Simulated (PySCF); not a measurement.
# Run report: SiF2, single-point calculation

The run: single-point calculation of SiF2. Method and program: RKS-based PBE, Si def2-TZVP, F def2-TZVP; non-relativistic Hamiltonian; density fitting (PySCF 2.14.0).

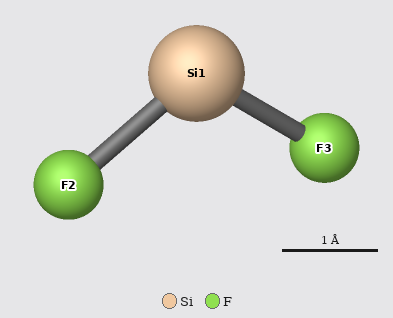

Fig. 1: The structure (ball-and-stick view, seen at a tilt; atoms are numbered from 1 in the order of the input). Bond lengths as drawn: F–Si 1.80 Å.

Input file
```python
from pyscf import gto, scf, dft
mol = gto.M(atom='''
Si     0.000000     0.000000     0.000000
F      1.474500     0.000000     1.032400
F     -1.474500     0.000000     1.032400''',
    basis={'Si': 'def2-TZVP', 'F': 'def2-TZVP'},
    charge=0, spin=0)
mf = dft.RKS(mol, xc='PBE')
mf.grids.atom_grid = (50, 194)
aux = {'Si': 'def2-universal-JKFIT', 'F': 'def2-universal-JKFIT'}
mf = mf.density_fit(auxbasis=aux)
mf.conv_tol = 1e-08
mf.diis_space = 10
mf.max_cycle = 60
mf.init_guess = 'minao'
mf.verbose = 4
mf.kernel()
```

The script is an equivalent of the set-up of the self-consistent field. The run itself was carried out by a driver, which started from the orbitals of the step before it where there was one and computed the further properties.

Hardware: 2 threads of Arm Neoverse V2, 24 GiB of memory available, shared host.

Launch command:
```bash
OMP_NUM_THREADS=2 python axn.py task.json out
```

Log
```
init E= -488.907893675668
  HOMO = -0.277674246019231  LUMO = -0.114009438970989  gap/eV = 4.45355
cycle= 1 E= -488.862376649013  delta_E= 0.0455  |g|= 0.914  |ddm|= 1.28
  HOMO = -0.174432786430167  LUMO = -0.114842460960894  gap/eV = 1.62154
cycle= 2 E= -486.878346889238  delta_E= 1.98  |g|= 3.37  |ddm|= 1.89
  HOMO = -0.273648126247579  LUMO = -0.132476165381348  gap/eV = 3.84148
cycle= 3 E= -489.01238050093  delta_E= -2.13  |g|= 0.0682  |ddm|=  1.5
  HOMO = -0.284738312846024  LUMO = -0.143358584288443  gap/eV = 3.84714
cycle= 4 E= -489.012571188138  delta_E= -0.000191  |g|= 0.0683  |ddm|= 0.163
  HOMO = -0.281628317291414  LUMO = -0.140778063980328  gap/eV = 3.83273
cycle= 5 E= -489.013678464325  delta_E= -0.00111  |g|= 0.0141  |ddm|= 0.059
  HOMO = -0.281479342912817  LUMO = -0.140062526845568  gap/eV = 3.84815
cycle= 6 E= -489.013716182641  delta_E= -3.77e-05  |g|= 0.00276  |ddm|= 0.00897
  HOMO = -0.281658744860749  LUMO = -0.140177155153843  gap/eV = 3.84991
cycle= 7 E= -489.013717487206  delta_E= -1.3e-06  |g|= 0.000341  |ddm|= 0.00152
  HOMO = -0.281619151069947  LUMO = -0.140142597392725  gap/eV = 3.84977
cycle= 8 E= -489.013717511431  delta_E= -2.42e-08  |g|= 8.23e-05  |ddm|= 0.000345
  HOMO = -0.281620430085013  LUMO = -0.1401423489095  gap/eV = 3.84981
cycle= 9 E= -489.013717512409  delta_E= -9.77e-10  |g|= 4.22e-06  |ddm|= 3.45e-05
  HOMO = -0.281619825246516  LUMO = -0.140141665275259  gap/eV = 3.84982
```

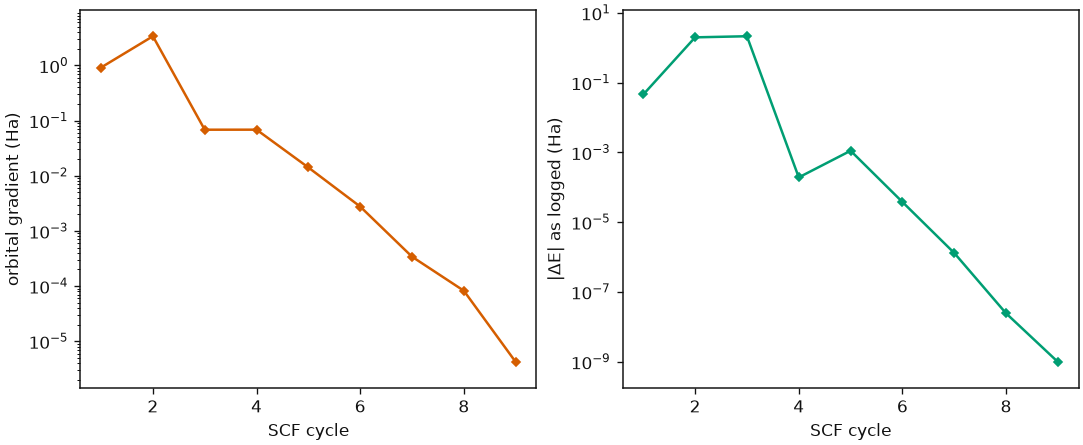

Fig. 2: Convergence of the self-consistent field: orbital gradient and size of the energy change against the SCF cycle. The residual comes down, with one marked jump up, by a factor of about 4, at step 2.

```
Extra cycle  E= -489.013717512411  delta_E= -2.27e-12  |g|= 2.54e-06  |ddm|= 6.09e-06
converged SCF energy = -489.013717512411
```

Key numbers

- outcome: converged
- SCF energy: −489.013718 hartree
- wall time: 6.8 s (CPU time 12 s)
- peak memory: 0.36 GiB
